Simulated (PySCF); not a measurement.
**C6H16AlBO: density, localisation and related maps**

The calculation's input:

```
{"job": {"kind": "uv", "xc": "PBE0", "basis": "def2-SVPD", "ip": true}, "charge": 0, "multiplicity": 1}
C     -2.316534     1.144997    -0.814402
B     -0.962499     0.280109    -0.733120
C     -1.172938    -1.323413    -0.719086
C      0.087276     0.857467     0.381922
C      0.012765     0.277795     1.790972
C      1.033549    -0.861196     1.793097
C      2.141804    -0.335634     0.901080
O      1.460335     0.460359    -0.076701
Al     1.291884     0.329264    -1.950416
H     -2.888734     1.016409     0.122616
H     -2.144771     2.227030    -0.938777
H     -2.978491     0.814821    -1.630893
H     -1.698976    -1.625774     0.204124
H     -0.253939    -1.930733    -0.780560
H     -1.813958    -1.640519    -1.557731
H      0.111402     1.958420     0.406701
H     -1.000612    -0.079247     2.024407
H      0.281893     1.031787     2.548052
H      0.598151    -1.771418     1.357891
H      1.400508    -1.105379     2.800116
H      2.707832    -1.117353     0.374155
H      2.845437     0.315453     1.445210
H     -0.391232     0.576680    -1.925809
H      1.729012    -1.133445    -2.389251
H      1.876314     1.649436    -2.613807
```

Run with:

```sh
OMP_NUM_THREADS=1 python probes_run.py task.json out
```

Geometry: PBE0-D3(BJ)/def2-SVP.

These are results of PBE0/def2-SVPD, SCF density, gas phase in PySCF, not measurements.

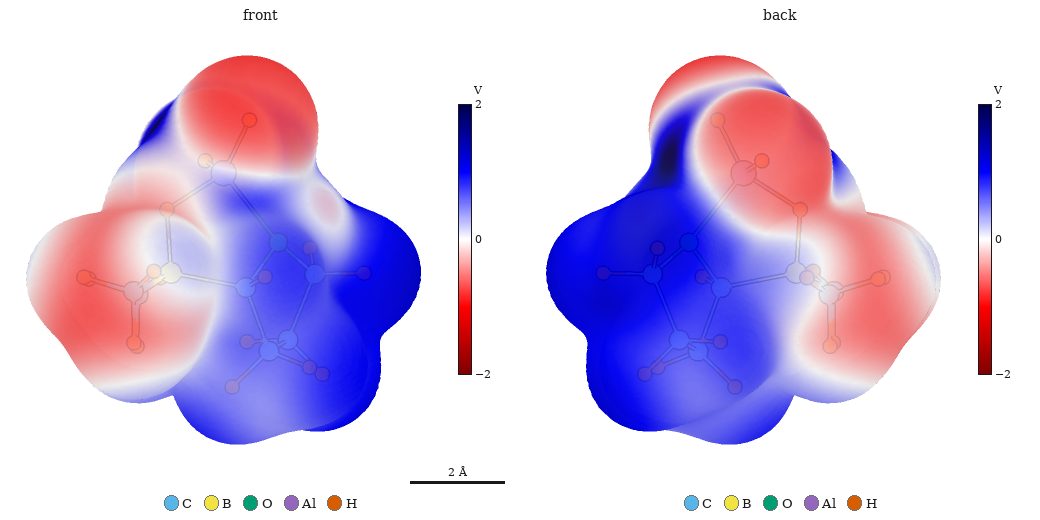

Figure 1. The electrostatic potential painted on the density surface at 0.002 e/bohr³, seen from the front and from behind; red is negative and blue positive.

> Describe the electrostatic potential map.

The most negative region (about −0.8 V) lies over H25, the most positive (about +1.9 V) over Al9.

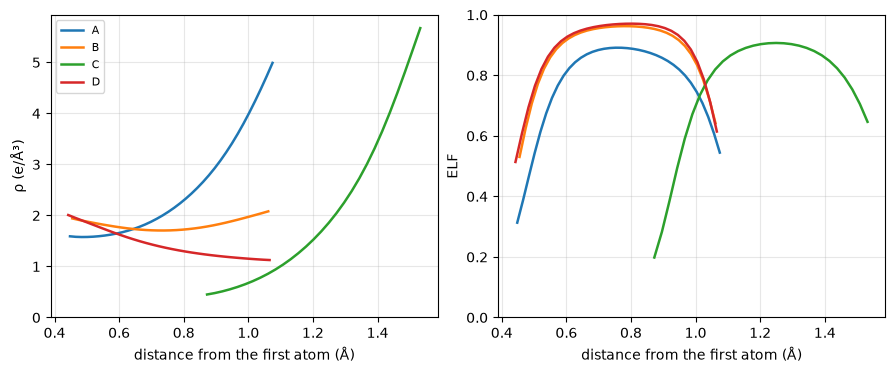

Figure 2. Electron density and electron localisation function along straight lines between neighbouring atoms. The curves leave out the atomic cores.

> Which curve belongs to which contact (Al–O, C–B, C–C and C–O)? The first atom named is at distance zero.

Curve A: C–O (1.43 Å): ρ at the midpoint is about 1.9 e/Å³, with its minimum of 1.6 e/Å³ about 0.5 Å from C; the ELF peaks at about 0.90 between the atoms: a shared but strongly polarised pair. Curve B: C–C (1.52 Å): ρ at the midpoint is about 1.7 e/Å³; the ELF peaks at about 0.95 between the atoms, as expected for a shared electron pair. Curve C: Al–O (1.89 Å): the density is about 0.55 e/Å³ at the midpoint; the ELF peaks at about 0.90 in the valence shell of O, 0.6 Å from its nucleus, and is about 0.50 at the midpoint. Curve D: C–B (1.61 Å): ρ at the midpoint is about 1.3 e/Å³; the ELF peaks at about 1 between the atoms: a shared electron pair.

The TDDFT PBE0/def2-SVPD run behind this (25 atoms in its input) took 14 min of wall time on one thread of Arm Neoverse V2, with a peak memory of 1.4 GiB. The host was shared with other jobs.
